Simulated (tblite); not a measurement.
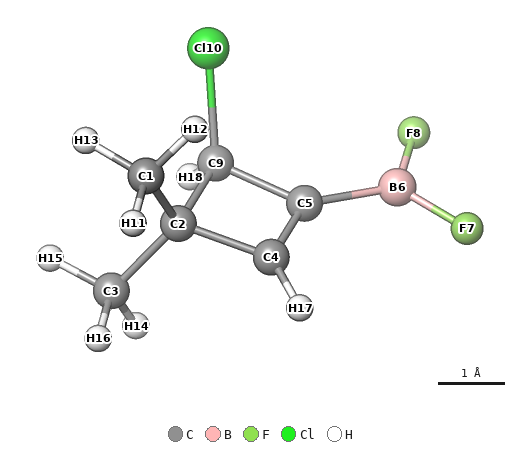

The structure (ball-and-stick view, seen at a tilt; atoms are numbered from 1 in the order of the input).

C6H8BClF2: frequency calculation

The run: frequency calculation of C6H8BClF2. Method and program: GFN2-xTB harmonic vibrations, gas phase (tblite 0.8.0).

It belongs to a series of runs on one base structure; here: constitutional isomer.

**Input**
```
{"job": {"kind": "ir", "xc": "GFN2-xTB", "basis": "xTB"}, "charge": 0, "multiplicity": 1}
C     -0.885826     1.696315     0.398059
C     -0.633037     0.228856     0.083965
C     -1.941257    -0.528294    -0.105712
C      0.359317    -0.434975     1.004489
C      1.299652    -0.632864     0.061224
B      2.722033    -1.225263     0.064757
F      3.307978    -1.633880     1.175868
F      3.450154    -1.382463    -1.021782
C      0.430146    -0.045276    -1.031149
Cl     1.108898     1.359532    -1.865734
H     -1.489223     1.779732     1.298985
H      0.051791     2.222266     0.555675
H     -1.414488     2.167577    -0.426838
H     -1.751006    -1.580343    -0.305565
H     -2.497556    -0.106649    -0.939269
H     -2.549434    -0.451514     0.792287
H      0.308157    -0.677327     2.050011
H      0.114943    -0.749114    -1.800927
```

The first line tells a small driver script what to run in tblite; the rest is the geometry in Å.

Hardware: 1 CPU thread, shared host.

Run as:
```bash
OMP_NUM_THREADS=1 python <driver script> task.json out
```

**What the program printed**
```
mode    cm-1     km/mol
  1      42.2      0.13
  2      63.6      0.44
  3      80.5      0.36
  4     132.7      1.46
  5     178.7      0.07
  6     192.2      0.77
  7     228.3      0.08
  8     271.3      0.87
  9     283.6      3.95
 10     303.1      6.14
 11     351.0      2.64
 12     384.6      7.54
 13     468.9      1.18
 14     483.2      8.04
 15     570.1     41.15
 16     585.7     73.67
 17     746.9      0.70
 18     769.8      0.73
 19     825.9     10.94
 20     912.1      7.76
 21     953.2     10.31
 22     969.0      1.99
 23     987.0      4.43
 24    1008.7      0.44
 25    1070.6     31.96
 26    1110.7      6.33
 27    1147.1     62.91
 28    1175.3     25.06
 29    1194.4     23.10
 30    1237.8     17.63
 31    1269.3    356.07
 32    1283.5    120.95
 33    1319.0    248.22
 34    1394.2      9.82
 35    1410.0      3.10
 36    1476.2      3.86
 37    1484.0      3.15
 38    1489.4      6.47
 39    1497.9     10.61
 40    1623.7    146.28
 41    2965.0      9.39
 42    3035.1      4.63
 43    3038.3     24.68
 44    3039.9     26.63
 45    3042.5     21.75
 46    3044.6     23.98
 47    3053.5     20.02
 48    3127.3     22.88
```

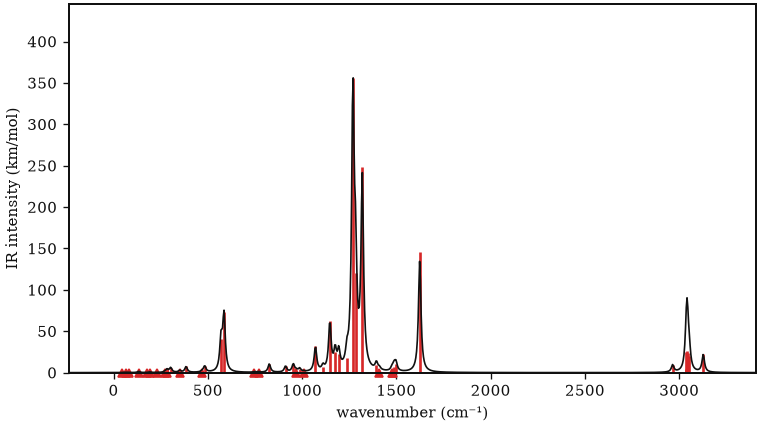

Harmonic infrared spectrum, unscaled: sticks (degenerate modes added up, dark ones marked on the axis) with a Lorentzian envelope of 16 cm⁻¹ full width, scaled to the tallest stick. 48 modes from 42 to 3127 cm⁻¹, none imaginary. The strongest line is at 1269 cm⁻¹ (356 km/mol).

**Results in brief**

| quantity | value |
| --- | --- |
| outcome | converged |
| total energy | −877.2325 eV |
| zero-point energy | 81.9450 kcal/mol |
| wall time | 0.69 s |
| peak memory | 0.18 GiB |

Hardware: one thread of Arm Neoverse V2. The machine was shared with other jobs.
